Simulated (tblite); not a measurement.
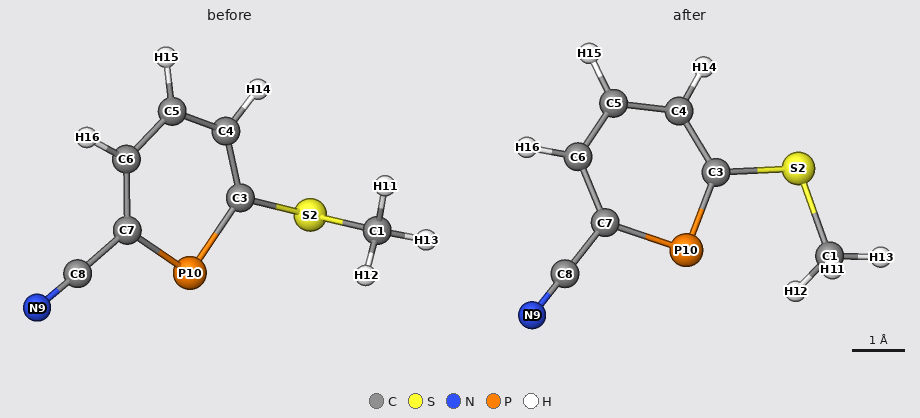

The structure of C7H6NPS before (left) and after (right) a relaxation, at one scale.

A ball-and-stick model, seen at a tilt.

Computed with GFN2-xTB geometry optimisation, gas phase (tblite). 

Q: Summarise the run.

A: The atom that moves furthest after the best rigid fit is H11 (1.66 Å). Largest moves by element: H 1.66 Å, S 1.38 Å, P 1.08 Å, C 0.78 Å, N 0.70 Å. Near-neighbour distances that change, for instance: C3–P10 1.835 → 1.754 Å, C5–C6 1.409 → 1.385 Å, S2–C3 1.786 → 1.763 Å, C4–C5 1.404 → 1.382 Å. Bond angles that change, for instance: S2–C3–C4 120.8° → 115.2°, S2–C3–P10 116.0° → 119.9°, C6–C7–P10 123.0° → 126.3°. Among other motions, torsion angles change about S2–C3 by about 90°. Over 143 geometry steps the energy falls by 11.4 kcal/mol. Cost: 1.2 s on 1 thread of Arm Neoverse V1 (shared host).
